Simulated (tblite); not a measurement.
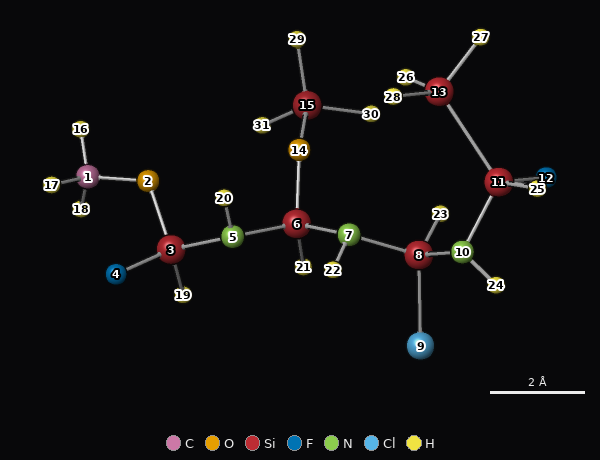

Fig. 1: The structure as given in the input (ball-and-stick view, seen at a tilt; atoms are numbered from 1 in the order of the input).

Run report: CH$_{16}$ClF$_{2}$N$_{3}$O$_{2}$Si$_{6}$, geometry relaxation (part 1 of 2)

CH$_{16}$ClF$_{2}$N$_{3}$O$_{2}$Si$_{6}$, computed with GFN2-xTB geometry optimisation, gas phase (tblite 0.8.0).

The run did not end well.

## Output
```
step      E/eV     max force
  0   -1416.09286    2.688
  1   -1416.41027    1.123
  2   -1416.52310    0.720
  3   -1416.63463    0.717
  4   -1416.73158    0.733
  5   -1416.83064    0.581
  6   -1416.91899    0.627
  7   -1416.98899    0.658
  8   -1417.03909    0.522
  9   -1417.08077    0.364
 10   -1417.11828    0.355
 11   -1417.15139    0.314
 12   -1417.18065    0.320
 13   -1417.20643    0.306
 14   -1417.22972    0.261
 15   -1417.24931    0.239
 16   -1417.26365    0.276
 17   -1417.27549    0.235
 18   -1417.28793    0.236
 19   -1417.30000    0.240
 20   -1417.31093    0.204
 21   -1417.32114    0.222
 22   -1417.33023    0.197
 23   -1417.33804    0.318
 24   -1417.34565    0.196
 25   -1417.35300    0.205
 26   -1417.36055    0.179
 27   -1417.36731    0.147
 28   -1417.37329    0.113
 29   -1417.37740    0.140
 30   -1417.38105    0.141
 31   -1417.38484    0.114
 32   -1417.38842    0.096
 33   -1417.39109    0.101
 34   -1417.39357    0.112
 35   -1417.39692    0.119
 36   -1417.40128    0.137
 37   -1417.40540    0.120
 38   -1417.40822    0.085
 39   -1417.41003    0.087
 40   -1417.41182    0.100
 41   -1417.41411    0.110
 42   -1417.41619    0.087
 43   -1417.41766    0.081
 44   -1417.41896    0.088
 45   -1417.42054    0.090
 46   -1417.42230    0.096
 47   -1417.42378    0.068
 48   -1417.42473    0.056
 49   -1417.42545    0.056
 50   -1417.42631    0.055
 51   -1417.42759    0.067
 52   -1417.42938    0.082
 53   -1417.43146    0.081
 54   -1417.43336    0.071
 55   -1417.43484    0.083
 56   -1417.43613    0.067
 57   -1417.43772    0.107
 58   -1417.44012    0.134
 59   -1417.44329    0.133
 60   -1417.44668    0.139
 61   -1417.44920    0.137
 62   -1417.45243    0.128
 63   -1417.45572    0.145
 64   -1417.46022    0.126
 65   -1417.46349    0.130
 66   -1417.46652    0.120
 67   -1417.46953    0.104
 68   -1417.47311    0.126
 69   -1417.47687    0.127
 70   -1417.48004    0.099
 71   -1417.48244    0.089
 72   -1417.48446    0.105
 73   -1417.48317    0.281
 74   -1417.48828    0.113
 75   -1417.49037    0.085
 76   -1417.49445    0.107
 77   -1417.49679    0.139
 78   -1417.49941    0.137
 79   -1417.50175    0.096
 80   -1417.50411    0.090
 81   -1417.50601    0.096
 82   -1417.50768    0.090
 83   -1417.50937    0.077
 84   -1417.51079    0.062
 85   -1417.51215    0.070
 86   -1417.51378    0.082
 87   -1417.51528    0.080
 88   -1417.51679    0.068
 89   -1417.51822    0.079
 90   -1417.51950    0.076
 91   -1417.52060    0.073
 92   -1417.52152    0.067
 93   -1417.52234    0.061
 94   -1417.52319    0.058
 95   -1417.52411    0.069
 96   -1417.52498    0.067
 97   -1417.52589    0.058
 98   -1417.52682    0.075
 99   -1417.52780    0.100
100   -1417.52883    0.096
101   -1417.53002    0.067
102   -1417.53146    0.081
103   -1417.53317    0.085
104   -1417.53492    0.091
105   -1417.53664    0.095
106   -1417.53847    0.089
107   -1417.54051    0.110
108   -1417.54250    0.121
109   -1417.54475    0.091
110   -1417.54688    0.090
111   -1417.54850    0.093
112   -1417.55065    0.104
113   -1417.55334    0.107
114   -1417.55637    0.100
115   -1417.55995    0.138
116   -1417.56418    0.166
117   -1417.56837    0.144
118   -1417.57174    0.151
119   -1417.57421    0.143
120   -1417.57772    0.150
121   -1417.58272    0.160
122   -1417.58963    0.190
123   -1417.59402    0.168
124   -1417.59849    0.139
125   -1417.60123    0.121
126   -1417.60420    0.120
127   -1417.60659    0.100
128   -1417.60859    0.146
129   -1417.61011    0.119
130   -1417.61144    0.076
131   -1417.61292    0.065
132   -1417.61354    0.063
133   -1417.61425    0.051
134   -1417.61482    0.044
135   -1417.61543    0.040
136   -1417.61543    0.040
137   -1417.61567    0.029
138   -1417.61605    0.031
139   -1417.61625    0.034
140   -1417.61672    0.052
141   -1417.61707    0.049
142   -1417.61742    0.043
143   -1417.61773    0.038
144   -1417.61810    0.042
145   -1417.61853    0.047
146   -1417.61900    0.043
147   -1417.61944    0.041
148   -1417.61988    0.042
149   -1417.62036    0.055
150   -1417.62087    0.055
151   -1417.62132    0.035
152   -1417.62165    0.039
153   -1417.62192    0.035
154   -1417.62222    0.032
155   -1417.62255    0.037
156   -1417.62285    0.030
157   -1417.62311    0.027
158   -1417.62334    0.027
159   -1417.62361    0.047
160   -1417.62393    0.054
161   -1417.62429    0.042
162   -1417.62461    0.034
163   -1417.62488    0.029
164   -1417.62508    0.025
165   -1417.62525    0.027
166   -1417.62542    0.025
167   -1417.62563    0.030
168   -1417.62583    0.031
169   -1417.62601    0.029
170   -1417.62617    0.032
171   -1417.62636    0.033
172   -1417.62657    0.037
173   -1417.62678    0.031
174   -1417.62695    0.036
175   -1417.62712    0.036
176   -1417.62729    0.031
177   -1417.62748    0.030
178   -1417.62765    0.027
179   -1417.62779    0.034
180   -1417.62796    0.033
181   -1417.62817    0.035
182   -1417.62838    0.031
183   -1417.62856    0.025
184   -1417.62873    0.033
185   -1417.62894    0.035
186   -1417.62920    0.039
187   -1417.62945    0.029
188   -1417.62965    0.024
189   -1417.62983    0.026
190   -1417.63006    0.039
191   -1417.63037    0.043
192   -1417.63073    0.039
193   -1417.63111    0.044
194   -1417.63153    0.056
195   -1417.63208    0.062
196   -1417.63273    0.070
197   -1417.63334    0.064
198   -1417.63383    0.046
199   -1417.63431    0.046
200   -1417.63486    0.057
201   -1417.63555    0.055
202   -1417.63625    0.057
203   -1417.63692    0.047
204   -1417.63747    0.045
205   -1417.63798    0.051
206   -1417.63847    0.051
207   -1417.63916    0.045
208   -1417.63977    0.047
209   -1417.64031    0.041
210   -1417.64068    0.043
211   -1417.64105    0.040
212   -1417.64149    0.057
213   -1417.64201    0.053
214   -1417.64245    0.044
215   -1417.64279    0.039
216   -1417.64307    0.037
217   -1417.64337    0.047
218   -1417.64365    0.041
219   -1417.64388    0.027
220   -1417.64403    0.035
221   -1417.64421    0.033
222   -1417.64443    0.030
223   -1417.64464    0.028
224   -1417.64479    0.023
225   -1417.64491    0.020
226   -1417.64506    0.026
227   -1417.64527    0.031
228   -1417.64550    0.033
229   -1417.64570    0.024
230   -1417.64587    0.026
231   -1417.64604    0.033
232   -1417.64625    0.028
233   -1417.64649    0.044
234   -1417.64673    0.029
235   -1417.64693    0.031
236   -1417.64710    0.026
237   -1417.64728    0.022
238   -1417.64746    0.022
239   -1417.64763    0.021
240   -1417.64778    0.027
241   -1417.64793    0.027
242   -1417.64808    0.025
243   -1417.64823    0.024
244   -1417.64838    0.026
245   -1417.64854    0.028
246   -1417.64869    0.028
247   -1417.64884    0.021
248   -1417.64897    0.021
249   -1417.64912    0.023
250   -1417.64931    0.028
251   -1417.64952    0.035
252   -1417.64969    0.028
253   -1417.64984    0.024
254   -1417.64999    0.021
255   -1417.65017    0.025
256   -1417.65034    0.023
257   -1417.65050    0.025
258   -1417.65066    0.027
259   -1417.65086    0.034
260   -1417.65110    0.031
261   -1417.65130    0.026
262   -1417.65143    0.019
263   -1417.65155    0.019
264   -1417.65171    0.036
265   -1417.65194    0.037
266   -1417.65219    0.038
267   -1417.65239    0.030
268   -1417.65255    0.038
269   -1417.65273    0.029
270   -1417.65308    0.038
271   -1417.65340    0.033
272   -1417.65376    0.038
273   -1417.65401    0.034
274   -1417.65421    0.025
275   -1417.65440    0.050
276   -1417.65456    0.026
277   -1417.65469    0.024
278   -1417.65482    0.018
279   -1417.65492    0.025
280   -1417.65505    0.028
281   -1417.65516    0.019
282   -1417.65525    0.017
283   -1417.65534    0.015
284   -1417.65542    0.023
285   -1417.65552    0.027
286   -1417.65564    0.026
287   -1417.65576    0.028
288   -1417.65588    0.023
289   -1417.65599    0.020
290   -1417.65608    0.018
291   -1417.65617    0.018
292   -1417.65626    0.022
293   -1417.65637    0.024
294   -1417.65647    0.023
295   -1417.65655    0.018
296   -1417.65662    0.018
297   -1417.65670    0.019
298   -1417.65681    0.018
299   -1417.65690    0.017
300   -1417.65699    0.018
301   -1417.65707    0.016
302   -1417.65716    0.017
303   -1417.65724    0.014
304   -1417.65732    0.016
305   -1417.65740    0.019
306   -1417.65750    0.023
307   -1417.65760    0.028
308   -1417.65771    0.024
309   -1417.65781    0.022
310   -1417.65791    0.021
311   -1417.65799    0.017
312   -1417.65805    0.015
313   -1417.65811    0.020
314   -1417.65817    0.021
315   -1417.65823    0.019
316   -1417.65830    0.014
317   -1417.65834    0.013
318   -1417.65839    0.013
319   -1417.65843    0.014
320   -1417.65846    0.012
321   -1417.65849    0.012
322   -1417.65854    0.017
323   -1417.65859    0.019
324   -1417.65865    0.014
325   -1417.65870    0.016
326   -1417.65873    0.013
327   -1417.65877    0.014
328   -1417.65882    0.016
329   -1417.65886    0.013
330   -1417.65890    0.013
331   -1417.65894    0.012
332   -1417.65897    0.014
333   -1417.65902    0.016
334   -1417.65907    0.015
335   -1417.65911    0.012
336   -1417.65915    0.012
337   -1417.65919    0.014
338   -1417.65925    0.017
339   -1417.65930    0.013
340   -1417.65934    0.012
341   -1417.65938    0.010
342   -1417.65942    0.015
343   -1417.65946    0.014
344   -1417.65950    0.010
345   -1417.65953    0.010
346   -1417.65958    0.009
347   -1417.65962    0.013
348   -1417.65965    0.011
349   -1417.65970    0.011
350   -1417.65975    0.012
351   -1417.65979    0.013
352   -1417.65983    0.012
353   -1417.65986    0.012
354   -1417.65990    0.012
355   -1417.65994    0.014
356   -1417.66000    0.017
357   -1417.66004    0.018
358   -1417.66009    0.014
359   -1417.66015    0.020
360   -1417.66021    0.025
361   -1417.66027    0.023
362   -1417.66032    0.015
363   -1417.66036    0.015
364   -1417.66040    0.016
365   -1417.66044    0.012
366   -1417.66048    0.017
367   -1417.66051    0.017
368   -1417.66054    0.017
369   -1417.66058    0.016
370   -1417.66061    0.012
371   -1417.66064    0.013
372   -1417.66068    0.014
373   -1417.66073    0.017
374   -1417.66078    0.016
375   -1417.66083    0.013
376   -1417.66088    0.016
377   -1417.66093    0.018
378   -1417.66100    0.022
379   -1417.66107    0.017
380   -1417.66114    0.016
381   -1417.66120    0.020
382   -1417.66127    0.024
383   -1417.66135    0.026
384   -1417.66144    0.024
385   -1417.66155    0.021
386   -1417.66168    0.032
387   -1417.66180    0.037
388   -1417.66194    0.030
389   -1417.66206    0.063
390   -1417.66222    0.026
391   -1417.66239    0.022
392   -1417.66251    0.018
393   -1417.66258    0.016
394   -1417.66264    0.016
395   -1417.66270    0.021
396   -1417.66276    0.017
397   -1417.66282    0.022
398   -1417.66289    0.021
399   -1417.66295    0.021
400   -1417.66301    0.022
401   -1417.66306    0.015
402   -1417.66311    0.016
403   -1417.66318    0.022
404   -1417.66327    0.029
405   -1417.66339    0.024
406   -1417.66350    0.021
407   -1417.66357    0.016
408   -1417.66364    0.020
409   -1417.66370    0.020
410   -1417.66377    0.019
411   -1417.66386    0.025
412   -1417.66396    0.023
413   -1417.66405    0.021
414   -1417.66413    0.019
415   -1417.66419    0.025
416   -1417.66428    0.031
417   -1417.66439    0.037
418   -1417.66452    0.031
419   -1417.66464    0.029
420   -1417.66478    0.028
421   -1417.66492    0.027
422   -1417.66505    0.029
423   -1417.66515    0.022
424   -1417.66524    0.022
425   -1417.66535    0.024
426   -1417.66547    0.039
427   -1417.66561    0.034
428   -1417.66571    0.026
429   -1417.66579    0.019
430   -1417.66588    0.028
431   -1417.66601    0.035
432   -1417.66615    0.028
433   -1417.66627    0.023
434   -1417.66635    0.019
435   -1417.66641    0.025
436   -1417.66647    0.024
437   -1417.66654    0.018
438   -1417.66663    0.020
439   -1417.66674    0.024
440   -1417.66685    0.031
441   -1417.66694    0.030
442   -1417.66702    0.016
443   -1417.66710    0.019
444   -1417.66718    0.022
445   -1417.66729    0.026
446   -1417.66738    0.021
447   -1417.66745    0.016
448   -1417.66751    0.016
449   -1417.66758    0.024
450   -1417.66766    0.021
451   -1417.66772    0.014
452   -1417.66776    0.009
453   -1417.66779    0.012
454   -1417.66783    0.018
455   -1417.66790    0.019
456   -1417.66796    0.015
457   -1417.66802    0.014
458   -1417.66806    0.018
459   -1417.66811    0.016
460   -1417.66817    0.013
461   -1417.66823    0.013
462   -1417.66828    0.012
463   -1417.66832    0.013
464   -1417.66836    0.012
465   -1417.66841    0.013
466   -1417.66847    0.013
467   -1417.66853    0.015
468   -1417.66859    0.015
469   -1417.66866    0.017
470   -1417.66871    0.015
471   -1417.66877    0.017
472   -1417.66883    0.019
```

Cost: the GFN2-xTB geometry optimisation behind this (31 atoms in its input) lasted 18 s of wall time on one thread of Arm Neoverse V1. The host was shared with other jobs.
